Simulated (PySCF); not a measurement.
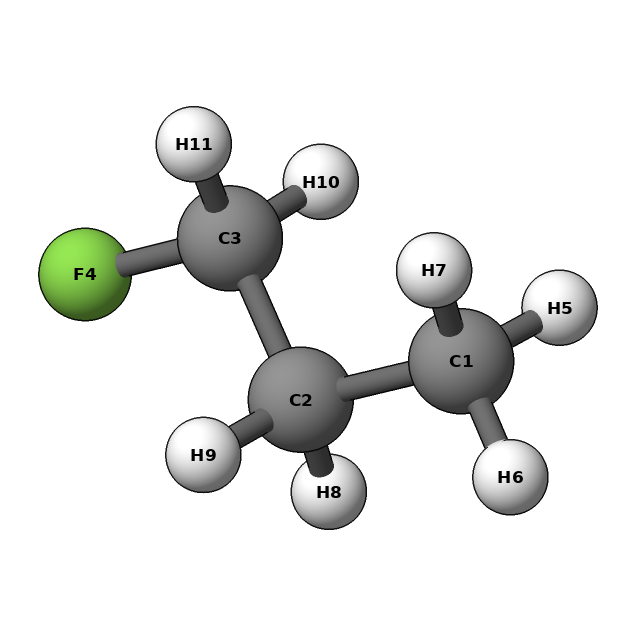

The questions are on isotropic NMR shieldings of the C atoms. The computed structure is the end point of a GFN2-xTB optimisation. No frequency run is at hand to confirm it as a minimum. Level of theory: GIAO PBE0/pcSseg-1 NMR shielding, non-relativistic, gas phase (PySCF 2.14.0).

List the isotropic NMR shieldings of the C atoms.

```json
{"atom": "C1", "σ (ppm)": "177.3"}
{"atom": "C2", "σ (ppm)": "158.8"}
{"atom": "C3", "σ (ppm)": "98.1"}
```

Time and hardware: the PBE0/pcSseg-1 NMR shielding run behind this (11 atoms in its input) took 5.2 s on one thread (processor not recorded).
